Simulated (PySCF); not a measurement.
Run report: C6H8O2, NMR shielding calculation

- system: C6H8O2
- method: GIAO PBE0/pcSseg-1 NMR shielding, non-relativistic, gas phase (PySCF 2.14.0)

The geometry comes from this level: GFN2-xTB. Figures and captions count atoms from 1; the log counts them from 0 in places.

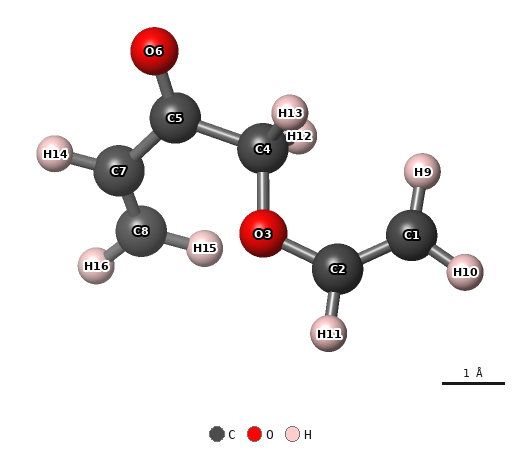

Fig. 1: The structure as given in the input (ball-and-stick view, seen at a tilt; atoms are numbered from 1 in the order of the input).

The input:
```
{"job": {"xc": "PBE0", "basis": "pcSseg-1", "kind": "nmr", "pop": false}, "charge": 0, "multiplicity": 1}
C      2.579428     0.966921    -0.313459
C      1.333375     1.339136    -0.556608
O      0.198585     0.601041    -0.487054
C      0.334320    -0.758609    -0.140439
C     -1.025994    -1.448135    -0.091871
O     -1.150175    -2.577693    -0.504993
C     -2.153220    -0.710584     0.501716
C     -2.050822     0.330770     1.317301
H      2.856764    -0.030260    -0.023521
H      3.377409     1.678262    -0.408774
H      1.081869     2.349305    -0.850517
H      0.798343    -0.861770     0.853662
H      0.963222    -1.288106    -0.868383
H     -3.120431    -1.133392     0.262388
H     -1.103670     0.755561     1.600933
H     -2.926602     0.796495     1.738349
```

The first line tells a small driver script what to run in PySCF; the rest is the geometry in Å.

Hardware: 1 CPU thread, shared host.

Launched with:
```bash
OMP_NUM_THREADS=1 python <driver script> task.json out
```

The program's output:
```
coarse grid: 13648 points
cycle   1  E = -383.1200730912  dE =  1.240e+00  |g| = 8.822e-01  |ddm| = 3.611e+00
cycle   2  E = -382.7161982467  dE =  4.039e-01  |g| = 1.687e+00  |ddm| = 2.481e+00
cycle   3  E = -383.2628916193  dE = -5.467e-01  |g| = 2.383e-01  |ddm| = 1.962e+00
cycle   4  E = -383.2740650111  dE = -1.117e-02  |g| = 8.534e-02  |ddm| = 2.554e-01
cycle   5  E = -383.2752318268  dE = -1.167e-03  |g| = 2.966e-02  |ddm| = 7.653e-02
cycle   6  E = -383.2753987181  dE = -1.669e-04  |g| = 8.120e-03  |ddm| = 2.341e-02
cycle   7  E = -383.2754121785  dE = -1.346e-05  |g| = 2.984e-03  |ddm| = 7.932e-03
cycle   8  E = -383.2754141710  dE = -1.992e-06  |g| = 7.316e-04  |ddm| = 2.690e-03
final grid: 132640 points
cycle   9  E = -383.3461433510  dE = -3.272e-05  |g| = 1.511e-02  |ddm| = 4.192e-02
cycle  10  E = -383.3460450047  dE =  9.835e-05  |g| = 2.750e-02  |ddm| = 3.016e-02
cycle  11  E = -383.3461859814  dE = -1.410e-04  |g| = 3.236e-03  |ddm| = 2.191e-02
cycle  12  E = -383.3461879474  dE = -1.966e-06  |g| = 6.010e-04  |ddm| = 2.678e-03
cycle  13  E = -383.3461880052  dE = -5.780e-08  |g| = 2.206e-04  |ddm| = 6.107e-04
cycle  14  E = -383.3461880148  dE = -9.641e-09  |g| = 7.123e-05  |ddm| = 2.621e-04
cycle  15  E = -383.3461880160  dE = -1.201e-09  |g| = 1.885e-05  |ddm| = 6.493e-05
cycle  16  E = -383.3461880161  dE = -8.367e-11  |g| = 3.643e-06  |ddm| = 1.584e-05
```

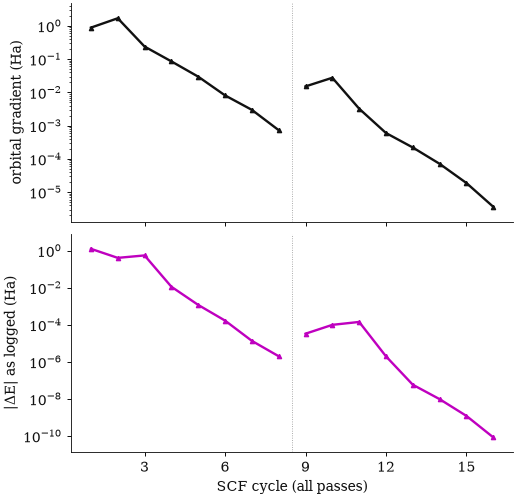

Fig. 2: Convergence of the self-consistent field: orbital gradient and size of the energy change against the SCF cycle. The dotted line marks the change from a coarse to the final integration grid. The first 8 cycles use a coarse grid, the final grid takes over at cycle 9, and the field converges after 16 cycles in all.

```
converged SCF energy = -383.3461880161

GIAO shielding tensors (ppm)
atom      isotropic    diamagn.    paramagn.     s11        s22        s33       span
  0 C       97.815     258.363    -160.548      4.867    113.106    175.473    170.606
  1 C       27.941     249.039    -221.098    -80.690     59.246    105.267    185.957
  2 O      200.927     400.780    -199.853     82.334    238.976    281.470    199.136
  3 C      113.186     253.880    -140.694     92.509    106.653    140.397     47.888
  4 C      -15.262     248.057    -263.320    -99.104    -39.543     92.860    191.963
  5 O     -348.867     397.061    -745.928   -978.418   -404.799    336.617   1315.034
  6 C       44.333     257.108    -212.775    -60.143     55.898    137.243    197.386
  7 C       45.142     257.550    -212.409    -79.796     43.615    171.606    251.402
  8 H       27.495      32.915      -5.420     24.978     25.386     32.121      7.144
  9 H       27.359      28.650      -1.290     25.915     26.137     30.027      4.112
 10 H       24.889      30.269      -5.381     21.566     25.650     27.450      5.884
 11 H       27.193      33.631      -6.438     25.742     26.472     29.364      3.622
 12 H       27.568      32.818      -5.251     24.101     26.281     32.321      8.220
 13 H       25.339      29.195      -3.857     23.728     24.151     28.137      4.409
 14 H       25.306      33.974      -8.668     21.356     25.396     29.167      7.811
 15 H       25.096      27.999      -2.902     22.473     25.399     27.417      4.944
```

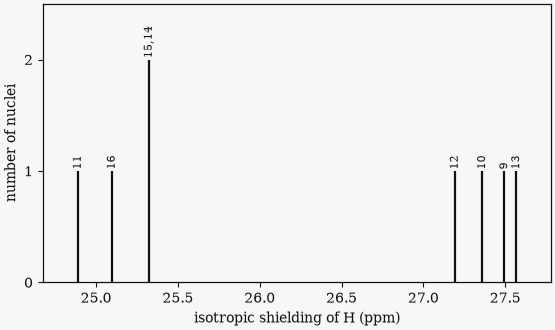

Fig. 3: Isotropic shieldings of the hydrogen nuclei in this fixed geometry, labelled by atom number; shielding grows to the right, so chemical shift grows to the left. The least shielded is H11 (24.9 ppm), the most shielded H13 (27.6 ppm).

Summary:

- outcome: converged
- total energy: −383.346188 hartree
- HOMO: −7.11 eV
- LUMO: −1.80 eV
- dipole moment: 2.84 D
- isotropic shielding, C: −15.3 to 113.2 ppm
- isotropic shielding, O: −348.9 to 200.9 ppm
- isotropic shielding, H: 24.9 to 27.6 ppm
- wall time: 21 s
- peak memory: 0.81 GiB

Hardware used: one thread of Arm Neoverse V1. The machine was shared with other jobs.
